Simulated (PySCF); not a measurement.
# Te²⁺: atomic calculation

System: Te²⁺, configuration 1s2 2s2 2p6 3s2 3p6 3d10 4s2 4p6 4d10 5s2 5p1 5d1, multiplicity 3.
Method: unrestricted BP86, def2-QZVPPD with ECP28, scalar-relativistic core potential (PySCF).

**Input**
```python
from pyscf import gto, scf, dft, mp, cc
mol = gto.M(atom="Te 0 0 0", charge=2, spin=2, symmetry="D2h",
            basis="def2-QZVPPD",
            ecp="def2-QZVPPD")
mf = dft.UKS(mol, xc="B88,P86")
mf.irrep_nelec = {'Ag': (4, 4), 'B1g': (1, 1), 'B2g': (2, 1), 'B3g': (1, 1), 'B1u': (1, 1), 'B2u': (2, 1), 'B3u': (1, 1)}
mf.kernel()
```

The script is an equivalent of what the driver set up; the driver started from orbitals of its own, so the log can be shorter than this script's would be, and it computed the properties (radii, ⟨L²⟩, response) afterwards. It held the occupations shell by shell, which the script's counts by irreducible representation don't always enforce.

Hardware: 1 CPU thread, shared host.

**Output (extracts)**
```
damping factor = 0
level_shift factor = 0
DIIS = <class 'pyscf.scf.diis.CDIIS'>
diis_start_cycle = 1
diis_space = 10
diis_damp = 0
SCF conv_tol = 1e-09
SCF conv_tol_grad = None
number electrons alpha = 12  beta = 10
XC functionals = B88,P86
    A. D. Becke.,  Phys. Rev. A 38, 3098 (1988)
    J. P. Perdew.,  Phys. Rev. B 33, 8822 (1986)
cycle= 1 E= -266.650109557348  delta_E= -0.0103  |g|= 0.0295  |ddm|= 0.326
cycle= 2 E= -266.650244694312  delta_E= -0.000135  |g|= 0.0143  |ddm|= 0.0492
cycle= 3 E= -266.650273782377  delta_E= -2.91e-05  |g|= 0.00204  |ddm|= 0.0118
cycle= 4 E= -266.650274811819  delta_E= -1.03e-06  |g|= 6.56e-05  |ddm|= 0.00247
cycle= 5 E= -266.650274813472  delta_E= -1.65e-09  |g|= 3.17e-06  |ddm|= 0.000145
cycle= 6 E= -266.650274813476  delta_E= -4.43e-12  |g|= 3.79e-07  |ddm|= 1.03e-05
converged SCF energy = -266.650274813476  <S^2> = 2.0007863  2S+1 = 3.0005241
```

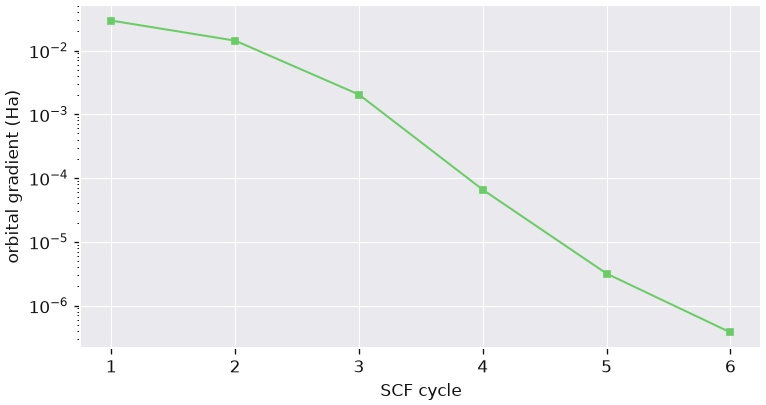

*Convergence: orbital gradient against the SCF cycle.*

The residual falls at every step. It goes from 0.029 to 3.8×10⁻⁷ in 6 steps.

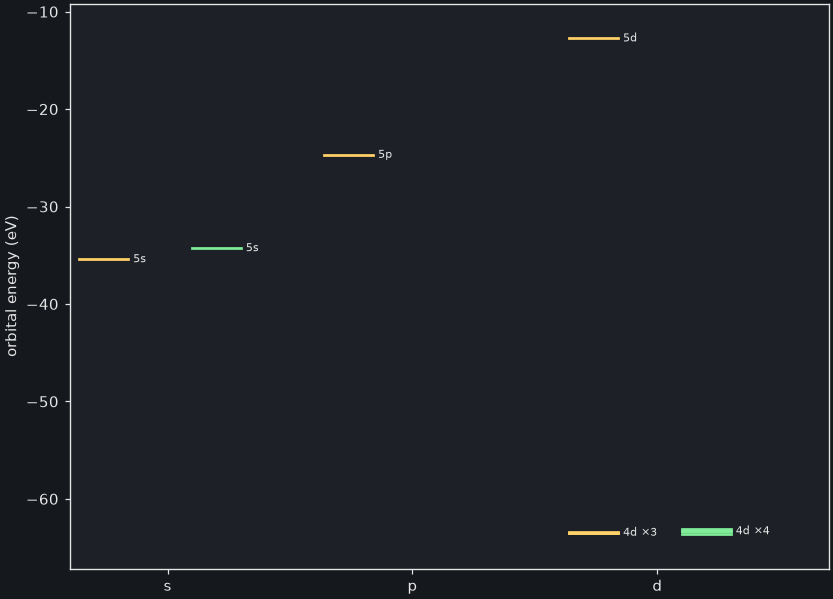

*Orbital energies of the mean field, from the top down to −63.6 eV, by angular momentum, α spin at the left of each column and β at the right; ×n counts the orbitals under one label. Empty levels that the record names by l alone aren't drawn.*

The highest filled orbital is 5d α at −12.7 eV, the lowest empty one p α at −24.6 eV.

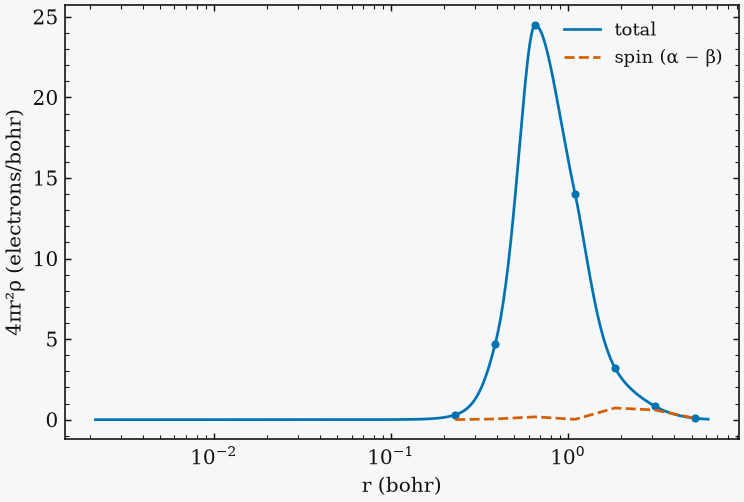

*Spherically averaged radial density 4πr²ρ of the mean field (valence electrons alone, under a core potential) and its spin part; markers are the stored points, which are sparse, and the line is a monotone interpolation between them.*

The largest stored value is 24.5 electrons/bohr at r = 0.65 bohr. Root-mean-square radii of the shells: 4s 0.818, 4p 0.882, 4d 1.04, 5s 2.06, 5p 2.43, 5d 3.56 bohr.

**Results in brief**

```
                                                quantity                    value
                                                 outcome                converged
total energy (valence electrons, under a core potential)      −266.650275 hartree
                                                    ⟨S²⟩                    2.001
                                                    ⟨L²⟩                     8.00
                                          SCF iterations                        6
                                                CPU time  1.6 s (integrals apart)
```

**Remarks**

The driver held the occupations shell by shell, and empty p levels lie below the filled 5d. This is not the ground configuration of the species. ⟨L²⟩ departs from that of the intended term, so the determinant mixes terms.
